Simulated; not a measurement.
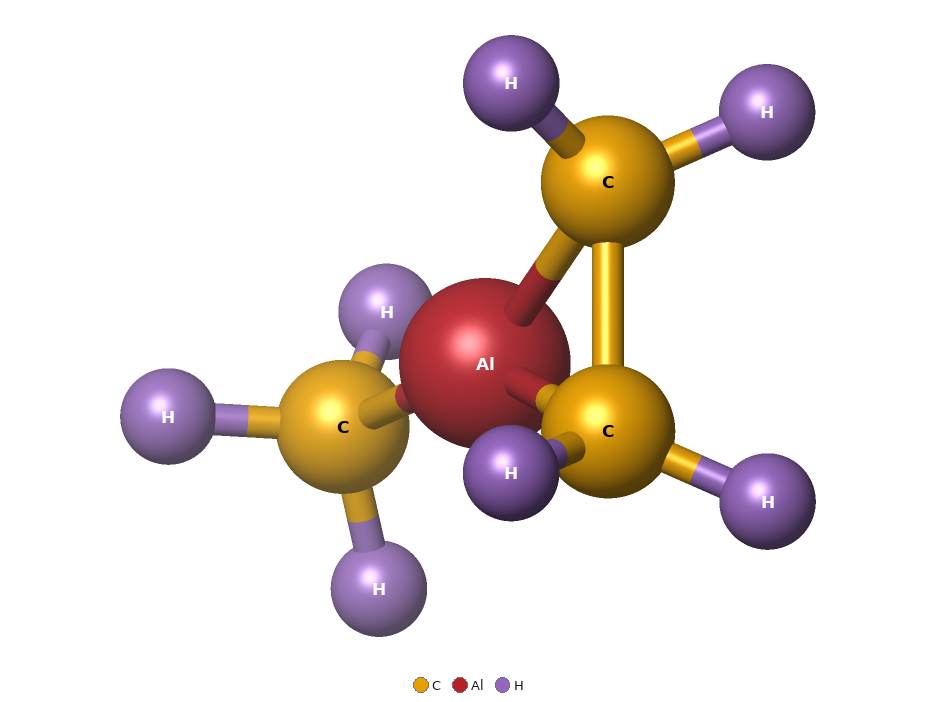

The picture shows the input geometry.

Input file:

```yaml
crystal:
  periodic: [false, false, false]
  atoms:
    - {symbol: C, position_ang: [-1.177860, 1.754879, -0.695873]}
    - {symbol: Al, position_ang: [-0.132760, 0.233812, -0.088547]}
    - {symbol: C, position_ang: [0.569280, -0.977093, 1.204100]}
    - {symbol: C, position_ang: [0.985279, -1.294345, -0.299552]}
    - {symbol: H, position_ang: [-0.790885, 2.167313, -1.630006]}
    - {symbol: H, position_ang: [-1.209083, 2.548745, 0.053610]}
    - {symbol: H, position_ang: [-2.209847, 1.438030, -0.879088]}
    - {symbol: H, position_ang: [-0.035802, -1.749593, 1.676961]}
    - {symbol: H, position_ang: [1.402976, -0.716562, 1.855068]}
    - {symbol: H, position_ang: [0.610193, -2.244040, -0.678989]}
    - {symbol: H, position_ang: [2.053809, -1.218248, -0.496982]}
basis:
  gaussian: {orbitals: def2-SVP}
hamiltonian: {xc: {name: BLYP}, dispersion: d3bj}
md: {timestep: 0.5 fs, n_steps: 30, ensemble: nve, temperature: 1500, initial_velocities: maxwell_boltzmann, seed: 74}
```

It was started with:

```sh
dft run in.yaml --threads 2 --pin off --events-out ev --progress --plain --max-ram 4352MiB
```

Result (its end):

```
mean field -9813.27302541 eV, -360.6311320084 hartree, gradient 1.8e-5 eV, S^2 0.000000; 1 other end points of the search recorded, 0 dependent functions left out
the calculation of the forces begins
reference -9813.27336182 eV, -360.6311443714 hartree; 19, 19 occupied and 76, 76 virtual orbitals, 1073 factors
md step    30: t =    15.00 fs  T =   912.9 K  F+E_penalty+E_count = -9813.65625863 eV  E_kin = 1.061983 eV  conserved = -9812.59427565 eV  (29 SCF iters, 3 dispersion substeps)
Total energy: -9813.65659505 eV, -360.6452279326 hartree
Atom 0 at    -1.175583     1.847716    -0.667006 Å, force     1.214644    -0.166047    -0.517196 eV/Å
Atom 1 at    -0.139545     0.193793    -0.150420 Å, force    -0.733164     0.420470     1.005316 eV/Å
Atom 2 at     0.565222    -0.959682     1.318720 Å, force     2.226287     0.751596    -0.425273 eV/Å
Atom 3 at     0.997633    -1.322204    -0.295837 Å, force     0.100838    -0.161079    -0.337303 eV/Å
Atom 4 at    -0.802484     2.371848    -1.597111 Å, force    -0.106832    -0.265004     0.626583 eV/Å
Atom 5 at    -1.460740     2.579011     0.105533 Å, force     0.240140     0.057720     0.233533 eV/Å
Atom 6 at    -2.086881     1.348933    -0.966788 Å, force    -1.114248    -0.360346    -0.395722 eV/Å
Atom 7 at     0.100534    -1.943085     1.540308 Å, force    -0.101580     0.496551     0.724215 eV/Å
Atom 8 at     1.473241    -0.648365     2.083033 Å, force    -1.952686    -0.886036    -1.579417 eV/Å
Atom 9 at     0.722683    -2.383187    -0.513444 Å, force     0.222849     0.511875    -0.194307 eV/Å
Atom 10 at     1.930633    -1.010026    -0.848784 Å, force     0.003754    -0.399700     0.859571 eV/Å
Dipole moment:    -0.145387     0.221020    -0.246310 e Å
```

The run converged.

The calculation behind this (11 atoms in its input) took 49 s of wall time on 2 threads of Arm Neoverse V1. The host was shared, and the program was a development build.
